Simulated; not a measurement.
# Simulated STM of Cr monolayer on Ir(100), started antiferromagnetic, part 2 of 4

What would an STM show on Cr monolayer on Ir(100), started antiferromagnetic at several biases?

Plane-wave DFT, PBE, built-in PAW (the session's first sound run).

So far, work function, upper face (eV): step 2 (relaxation) 4.44.

### Step 3. Images and spectra

This step: plane-wave DFT, PBE, built-in PAW; Tersoff-Hamann images.

In the Tersoff-Hamann model the current follows the density of the states between the Fermi level and the bias, at the tip's place. That density is a faint tail, so the mesh is dense, empty bands are added and converged tightly, and narrow windows give the spectrum.

input.yaml

```yaml
crystal:
  lattice:
    - [3.84, 0.0, 0.0]
    - [0.0, 3.84, 0.0]
    - [0.0, 0.0, 24.6636595745]
  atoms:
    - { symbol: Ir, position: [0.0, 0.0, 0.3446366089] }
    - { symbol: Ir, position: [0.5, 0.5, 0.3446366089] }
    - { symbol: Ir, position: [0.0, 0.5, 0.4224839371] }
    - { symbol: Ir, position: [0.5, 0.0, 0.4224839371] }
    - { symbol: Ir, position: [0.0, 0.0, 0.5005245886] }
    - { symbol: Ir, position: [0.5, 0.5, 0.5005245884] }
    - { symbol: Ir, position: [0.0, 0.5, 0.5815043366] }
    - { symbol: Ir, position: [0.5, 0.0, 0.5815043366] }
    - { symbol: Cr, position: [0.0, 0.0, 0.65323807], spin: 3.0 }
    - { symbol: Cr, position: [0.5, 0.5, 0.6532380712], spin: -3.0 }
magnetization:
  spin_polarized: true
kpoints:
  mp_grid: { grid: [16, 16, 1] }
hamiltonian:
  xc: pbe
scf:
  occupations: { method: fermi_dirac, width: 0.05 }
  convergence: { dr2_threshold: 1.0e-09 }
  n_extra_bands: 22
efield:
  axis: 3
  dipole_correction: true
  ramp_position: 0.97
  ramp_width: 0.06
output:
  band_densities:
    - { e_range: [-0.05, 0] }
    - { e_range: [-0.4, 0] }
    - { e_range: [-1.2, 0] }
    - { e_range: [0, 0.05] }
    - { e_range: [0, 0.4] }
    - { e_range: [0, 1.2] }
    - { e_range: [-2.0, -1.8] }
    - { e_range: [-1.8, -1.6] }
    - { e_range: [-1.6, -1.4] }
    - { e_range: [-1.4, -1.2] }
    - { e_range: [-1.2, -1.0] }
    - { e_range: [-1.0, -0.8] }
    - { e_range: [-0.8, -0.6] }
    - { e_range: [-0.6, -0.4] }
    - { e_range: [-0.4, -0.2] }
    - { e_range: [-0.2, 0.0] }
    - { e_range: [0.0, 0.2] }
    - { e_range: [0.2, 0.4] }
    - { e_range: [0.4, 0.6] }
    - { e_range: [0.6, 0.8] }
    - { e_range: [0.8, 1.0] }
    - { e_range: [1.0, 1.2] }
    - { e_range: [1.2, 1.4] }
    - { e_range: [1.4, 1.6] }
    - { e_range: [1.6, 1.8] }
    - { e_range: [1.8, 2.0] }
  band_residual_tolerance: 0.0001
  dos: { projected: true, e_range: [-5, 4] }
  write_potential: true
  write_density: true
  volumetric_format: npy
```

Started as:

```bash
> dft run input.yaml --threads 4 --pin off --max-ram 12288MiB --backend cpu --events-out ev --progress --plain --runs-dir out
```

Numbers of over 12 decimals in the logs are rounded to 6 here.

Log:

```text
[...]
Crystal: 10 atoms, lattice volume = 363.680 Å³
Basis set: ecut = 420 eV, 7139 PW (Γ)
Bands: 104, of which v1, the nominal top of the filled ones, is band 82 counted from 1 (81 counted from 0)
Symmetry: 8 space group operations
k-points: 45 of 256
[...]
Starting moments: Σ|m| = 6 μB on 2 of 10 sites
[...]
SCF iter   1: F=—  HF=-102236.808483 eV  |F-HF|=—  |Δ(HF+E_count)|=         —  Δρ=3.88e-2 (↑3.88e-2 ↓3.88e-2)  dr2=4.53e1  dr2_m=1.27e0  M=0.001 μB ∫|m|=3.955 μB  β_m=0.30  ethr=3.10e-3  p=-0.000 e·Å  D=-1.00e-6 V/Å  ΔV_dip=0.00 eV  dr2_dipole=8.62e0  V_vac-E_F(+/−)=6.53/6.53 eV  ⟨swp⟩=7.5  Hψ=39337  notcnv=0  defer=340
[...]
SCF iter  15: F=-102232.903586 eV  HF=-102232.903586 eV  |F-HF|=5.82e-11  |Δ(HF+E_count)|=  1.60e-10  Δρ=1.43e-7 (↑1.43e-7 ↓1.40e-7)  dr2=1.44e-10  dr2_m=5.32e-11  M=0.000 μB ∫|m|=6.385 μB  ethr=1.00e-12  p=0.086 e·Å  D=4.26e-2 V/Å  ΔV_dip=-1.05 eV  dr2_dipole=3.73e-12  V_vac-E_F(+/−)=4.44/5.49 eV  ⟨swp⟩=15.7  Hψ=40755  notcnv=0
SCF 1 converged in 15 iterations: F = -102232.903586 eV  dr2 = 1.44e-10
[...]
SCF converged after 15 iterations
Magnetization: 0.0000 μB (82.0000 up, 82.0000 down)
Absolute magnetization: 6.4059 μB (∫|ρ↑−ρ↓|, with the PAW one-centre terms)
[...]
Per-site moments (μB) at R_I (Å): [(-0.036491, 1.120057), (0.036491, 1.120057), (-1.9559325920757224e-7, 1.120057), (-1.9559325938200223e-7, 1.120057), (0.067673, 1.120057), (-0.067673, 1.120057), (-2.762807278986632e-7, 1.076975), (-2.762807278055872e-7, 1.076975), (2.685257, 1.076975), (-2.685256, 1.076975)]
Free energy (F): -102232.903586 eV
[...]
Internal energy: -102232.817632 eV  (E = F + TS)
E sigma→0 (E₀):  -102232.860609 eV
Entropy (-TS):   -0.085954 eV (-8.595 meV/atom)
Fermi energy:    6.196673 eV
Dipole field:    D = 0.042557 V/Å  (p = 0.085532 e·Å, saw-weighted, corrected)
Work function:   Φ+ = 4.4430 eV   Φ− = 5.4926 eV
[...]
--- Band table (eV; the first three rows and the last of 90) ---
  k-point 0 ↑: bands = [... 78 lower, 6.6141, 6.6141, 6.6386, 6.7654, 6.9723, 7.1949, 7.1949, 7.2037, ... 18 higher]
  k-point 1 ↑: bands = [... 78 lower, 6.5753, 6.5955, 6.6439, 6.7728, 6.9494, 7.1397, 7.1636, 7.1669, ... 18 higher]
  k-point 2 ↑: bands = [... 78 lower, 6.3451, 6.5116, 6.5567, 6.6134, 6.8445, 6.8618, 7.0436, 7.2159, ... 18 higher]
  k-point 44 ↓: bands = [... 78 lower, 5.8001, 5.8001, 6.3625, 6.4117, 6.4117, 6.6251, 6.8849, 6.8849, ... 18 higher]
--- Band densities, each state counted as filled ---
  window                                       electrons  max residual (eV)  cut levels
  e_range: [-0.05, 0]                0.304688 + 0.304688             4.9e-6           0
  e_range: [-0.4, 0]                 2.355469 + 2.355469             4.9e-6           0
  e_range: [-1.2, 0]                 8.886719 + 8.886719             4.9e-6           0
  e_range: [0, 0.05]                 0.171875 + 0.171875             5.9e-6           0
  e_range: [0, 0.4]                  2.214844 + 2.214844             2.1e-5           0
  e_range: [0, 1.2]                  7.109375 + 7.109375             3.5e-5           0
  e_range: [-2, -1.8]                1.203125 + 1.203125             2.5e-6           0
  e_range: [-1.8, -1.6]              1.140625 + 1.140625             2.4e-6           0
  e_range: [-1.6, -1.4]              0.949219 + 0.949219             2.6e-6           0
  e_range: [-1.4, -1.2]              1.164062 + 1.164062             2.5e-6           0
  e_range: [-1.2, -1]                1.550781 + 1.550781             2.8e-6           0
  e_range: [-1, -0.8]                1.628906 + 1.628906             2.6e-6           0
  e_range: [-0.8, -0.6]              1.640625 + 1.640625             2.7e-6           0
  e_range: [-0.6, -0.4]              1.710938 + 1.710938             2.7e-6           0
  e_range: [-0.4, -0.2]              1.257812 + 1.257812             2.9e-6           0
  e_range: [-0.2, 0]                 1.097656 + 1.097656             4.9e-6           0
  e_range: [0, 0.2]                  1.089844 + 1.089844             1.5e-5           0
  e_range: [0.2, 0.4]                1.125000 + 1.125000             2.1e-5           0
  e_range: [0.4, 0.6]                1.070312 + 1.070312             3.5e-5           0
  e_range: [0.6, 0.8]                1.472656 + 1.472656             3.5e-5           0
  e_range: [0.8, 1]                  1.562500 + 1.562500             3.2e-5           0
  e_range: [1, 1.2]                  0.789062 + 0.789062             3.1e-5           0
  e_range: [1.2, 1.4]                0.679688 + 0.679688             3.0e-5           0
  e_range: [1.4, 1.6]                0.539062 + 0.539062             3.0e-5           0
  e_range: [1.6, 1.8]                0.269531 + 0.269531             1.2e-5           0
  e_range: [1.8, 2]                  0.937500 + 0.937500             3.1e-5           0
```

The job ended after 2.2 min (4 threads of Intel Xeon Platinum 8375C at 2.90GHz (Ice Lake), shared host; peak memory 3.6 GiB).

Numbers from this step:

* energy at zero smearing: -102232.8606 eV
* work function, upper face: 4.443 eV
* work function, lower face: 5.493 eV
* dipole along the normal: 0.08553 e·Å
* decay constant at -0.05 V: 1.110 Å⁻¹
* decay constant at -0.4 V: 1.131 Å⁻¹
* decay constant at -1.2 V: 1.156 Å⁻¹
* decay constant at +0.05 V: 1.033 Å⁻¹
* decay constant at +0.4 V: 1.070 Å⁻¹
* decay constant at +1.2 V: 1.021 Å⁻¹
* step between the vacuum levels: -1.050 eV

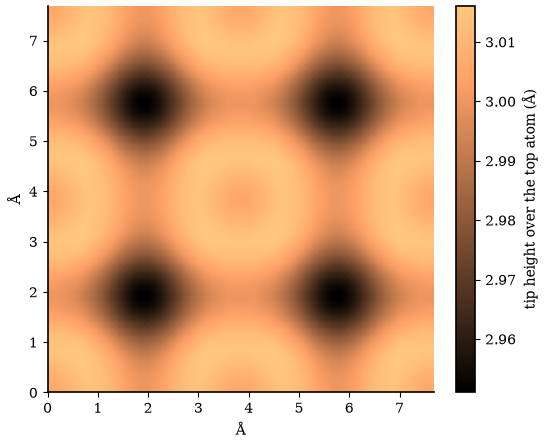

Tip height over the top atom over a1 and a2. Constant current at the density 3.112e-05 e/Å^3, sample bias +0.05 V, tip polarisation 0.4 along the up spin. The cell is repeated, with its origin at the lower left corner.

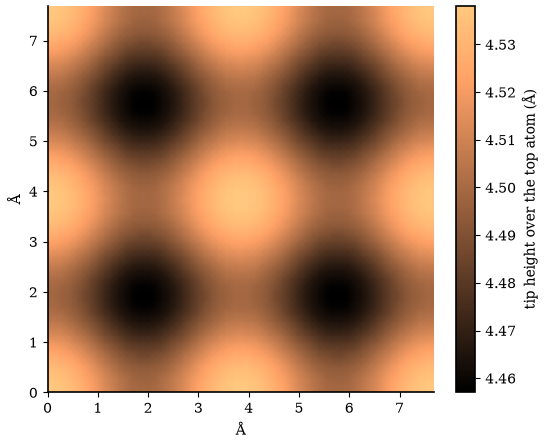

Tip height over the top atom over a1 and a2. Constant current at the density 1.506e-05 e/Å^3, sample bias +0.4 V, tip polarisation 0.4 along the up spin. The cell is repeated, with its origin at the lower left corner.

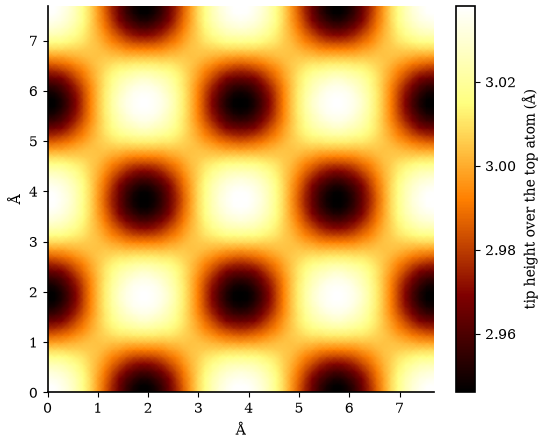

Tip height over the top atom over a1 and a2. Constant current at the density 1.503e-03 e/Å^3, sample bias +1.2 V. The cell is repeated, with its origin at the lower left corner.

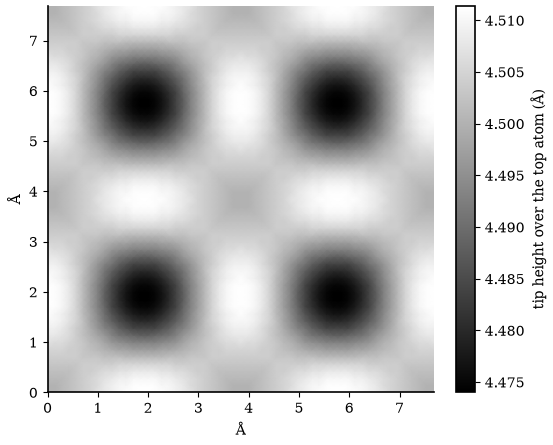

Tip height over the top atom over a1 and a2. Constant current at the density 1.172e-05 e/Å^3, sample bias -0.4 V, tip polarisation 0.4 along the up spin. The cell is repeated, with its origin at the lower left corner.

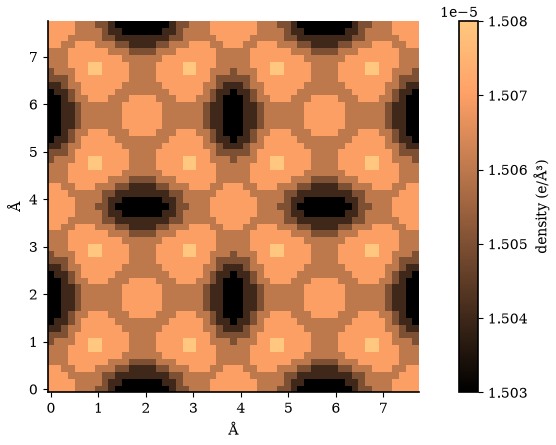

Density over a1 and a2. Constant height 4.5 Å over the top atom, sample bias +0.4 V. The cell is repeated, with its origin at the lower left corner.

The local density of states 4 A over the top atom by energy, zero at the Fermi level; values in e/(Å³ eV):

```csv
energy (eV),mean over the cell,over the first top atom,over the second top atom,over Cr (atom 9),over Ir (atom 7)
-1.90,3.8e-6,3.4e-6,3.4e-6,3.4e-6,4.2e-6
-1.70,4.0e-6,3.8e-6,3.8e-6,3.8e-6,4.1e-6
-1.50,9.4e-6,9.5e-6,9.5e-6,9.5e-6,9.4e-6
-1.30,1.2e-5,1.2e-5,1.2e-5,1.2e-5,1.2e-5
-1.10,3.3e-5,3.1e-5,3.1e-5,3.1e-5,3.5e-5
-0.90,6.3e-5,6.1e-5,6.1e-5,6.1e-5,6.5e-5
-0.70,8.7e-5,8.5e-5,8.4e-5,8.5e-5,9.0e-5
-0.50,2.4e-4,2.4e-4,2.4e-4,2.4e-4,2.3e-4
-0.30,1.0e-4,9.9e-5,9.9e-5,9.9e-5,1.1e-4
-0.10,8.0e-5,7.6e-5,7.6e-5,7.6e-5,8.3e-5
-0.03,1.1e-4,1.1e-4,1.1e-4,1.1e-4,1.1e-4
0.03,8.3e-5,8.2e-5,8.2e-5,8.2e-5,8.3e-5
0.10,1.1e-4,1.1e-4,1.1e-4,1.1e-4,1.1e-4
0.30,1.1e-4,1.1e-4,1.1e-4,1.1e-4,1.1e-4
0.50,1.3e-4,1.4e-4,1.3e-4,1.4e-4,1.3e-4
0.70,2.8e-4,3.0e-4,3.0e-4,3.0e-4,2.7e-4
0.90,2.4e-4,2.5e-4,2.5e-4,2.5e-4,2.3e-4
1.10,1.3e-4,1.4e-4,1.4e-4,1.4e-4,1.2e-4
1.30,5.7e-5,6.1e-5,6.1e-5,6.1e-5,5.4e-5
1.50,6.4e-5,6.6e-5,6.6e-5,6.6e-5,6.3e-5
1.70,2.1e-5,2.3e-5,2.3e-5,2.3e-5,1.9e-5
1.90,9.0e-5,9.6e-5,9.6e-5,9.6e-5,8.6e-5
```

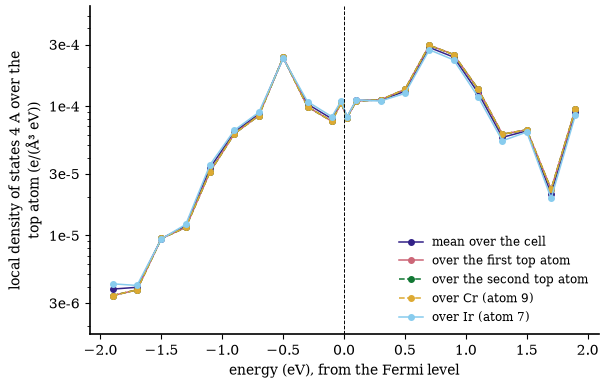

Local density of states 4 A over the top atom, plotted against energy.

The spin polarisation of the vacuum states at 4 A by energy, zero at the Fermi level:

| energy (eV) | mean over the cell | over the first top atom | over the second top atom | over Cr (atom 9) | over Ir (atom 7) |
| --- | --- | --- | --- | --- | --- |
| -1.90 | 1.8e-5 | -0.203 | 0.201 | -0.203 | -5.8e-4 |
| -1.70 | 2.0e-5 | -0.0923 | 0.0915 | -0.0923 | -3.4e-4 |
| -1.50 | 2.4e-5 | 0.116 | -0.115 | 0.116 | 3.2e-4 |
| -1.30 | 2.4e-5 | 0.111 | -0.110 | 0.111 | 2.7e-4 |
| -1.10 | 2.4e-5 | -0.218 | 0.216 | -0.218 | -7.1e-4 |
| -0.90 | 2.6e-5 | 0.0586 | -0.0582 | 0.0586 | 1.1e-4 |
| -0.70 | 2.3e-5 | 0.0334 | -0.0332 | 0.0334 | 1.9e-5 |
| -0.50 | 2.4e-5 | 0.176 | -0.175 | 0.176 | 5.1e-4 |
| -0.30 | 1.9e-5 | 0.0737 | -0.0733 | 0.0737 | 1.5e-4 |
| -0.10 | 1.9e-5 | 0.117 | -0.116 | 0.117 | 3.0e-4 |
| -0.03 | 1.9e-5 | 0.254 | -0.253 | 0.254 | 7.6e-4 |
| 0.03 | 2.4e-5 | 0.0762 | -0.0757 | 0.0762 | 1.9e-4 |
| 0.10 | 2.3e-5 | 0.0837 | -0.0832 | 0.0837 | 2.1e-4 |
| 0.30 | 2.3e-5 | 0.456 | -0.453 | 0.456 | 0.00149 |
| 0.50 | 2.5e-5 | 0.521 | -0.518 | 0.521 | 0.00180 |
| 0.70 | 2.5e-5 | 0.417 | -0.414 | 0.417 | 0.00144 |
| 0.90 | 2.6e-5 | 0.276 | -0.274 | 0.276 | 9.4e-4 |
| 1.10 | 2.7e-5 | 0.239 | -0.237 | 0.239 | 8.4e-4 |
| 1.30 | 2.7e-5 | 0.367 | -0.364 | 0.367 | 0.00130 |
| 1.50 | 2.9e-5 | 0.121 | -0.121 | 0.121 | 3.4e-4 |
| 1.70 | 3.1e-5 | 0.199 | -0.198 | 0.199 | 7.0e-4 |
| 1.90 | 2.7e-5 | -0.218 | 0.217 | -0.218 | -8.8e-4 |

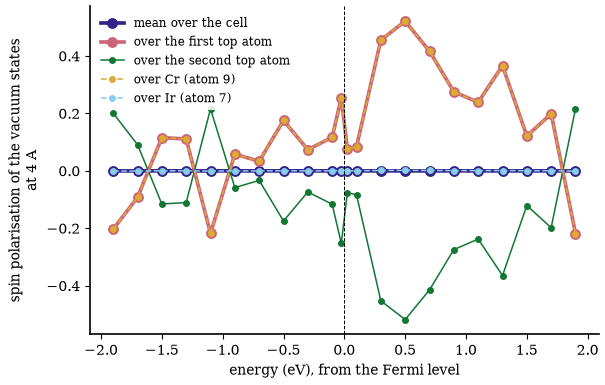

Spin polarisation of the vacuum states at 4 A, plotted against energy.

States from -1.2 to 0 eV. Table of planar mean of the window's density by height over the top atom:

| height over the top atom (Å) | planar mean of the window's density (e/Å³) |
| --- | --- |
| 1.50 | 0.0271 |
| 1.75 | 0.0169 |
| 2.00 | 0.0102 |
| 2.25 | 0.00605 |
| 2.50 | 0.00353 |
| 2.75 | 0.00204 |
| 3.00 | 0.00117 |
| 3.25 | 6.7e-4 |
| 3.50 | 3.8e-4 |
| 3.75 | 2.1e-4 |
| 4.00 | 1.2e-4 |
| 4.25 | 6.7e-5 |
| 4.50 | 3.8e-5 |
| 4.75 | 2.1e-5 |
| 5.00 | 1.2e-5 |
| 5.25 | 6.3e-6 |
| 5.50 | 3.5e-6 |
| 5.75 | 1.9e-6 |
| 6.00 | 1.1e-6 |
| 6.25 | 5.8e-7 |
| 6.50 | 3.2e-7 |
| 6.75 | 1.7e-7 |
| 7.00 | 9.5e-8 |

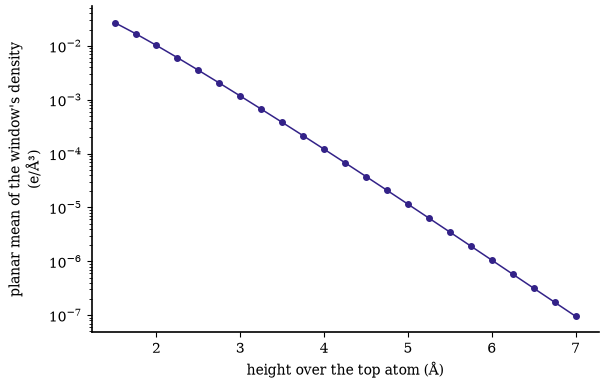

Planar mean of the window's density, plotted against height over the top atom.

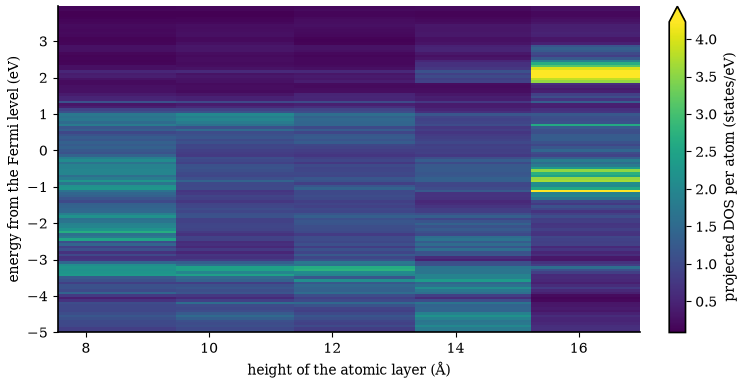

Projected DOS per atom over height of the atomic layer and energy from the Fermi level. Layers: Ir2 Ir2 Ir2 Ir2 Cr2 from below.

Site moment by atom:

```
atom  site moment (μB)
 Ir1             -0.04
 Ir2              0.04
 Ir3              0.00
 Ir4              0.00
 Ir5              0.07
 Ir6             -0.07
 Ir7              0.00
 Ir8              0.00
 Cr9              2.69
Cr10             -2.69
```

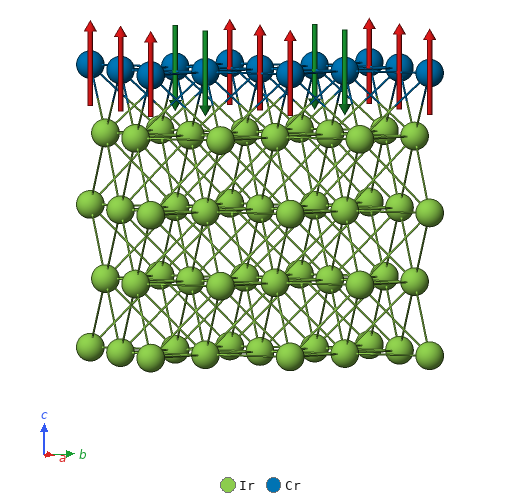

Site moment as arrows, the longest 2.69 μB. Up and down stand for the sign. Arrows give size and sign along the axis of quantisation, drawn up and down the page. The two directions have two colours. 2×2×1 cells are drawn. Some periodic images of atoms are drawn too.

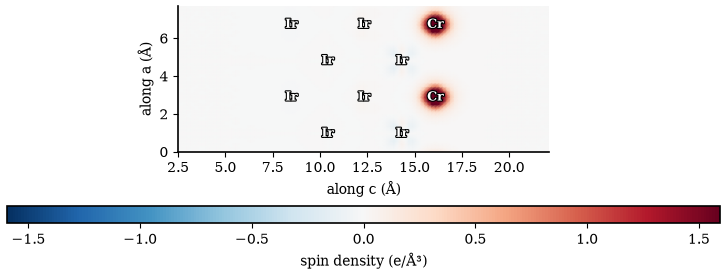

Spin density in the ca plane at fractional y = 0.000, with atoms of Ir and Cr within 0.2 Å of it. The map starts off the cell's origin, so that atoms lie inside it. The far vacuum is left out of the map.

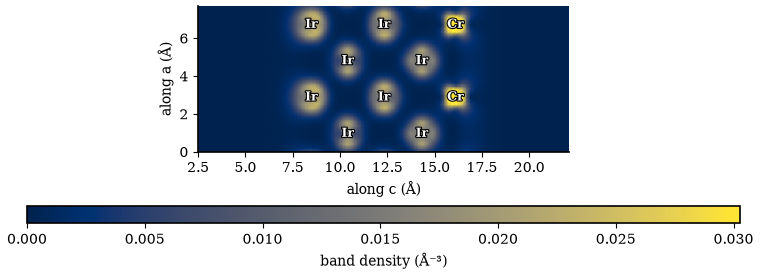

Band density in the ca plane at fractional y = 0.000, with atoms of Ir and Cr within 0.2 Å of it. The map starts off the cell's origin, so that atoms lie inside it. The far vacuum is left out of the map.

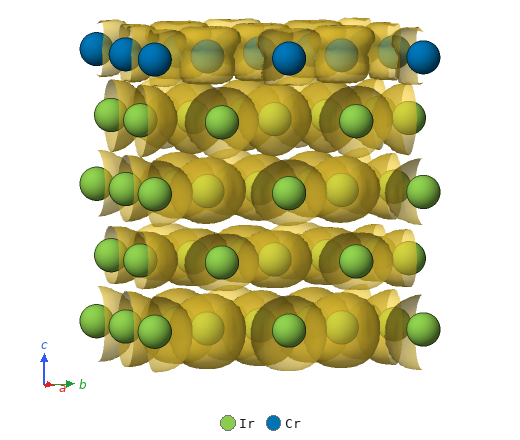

Surface of band density = 0.0041 Å⁻³, which holds about 70 % of the integral of its size. 2×2×1 cells are drawn.

(Continued in part 3 of 4.)

[Logs are printed without paths, hosts, clocks, repeated set-up lines and the standing remarks that a program may print on its own settings, such as how far it seeks lower states.]

[Hosts, paths, dates, database ids (printed as entryN), source tags and the programs' standing remarks are cut or masked in the printed files.]
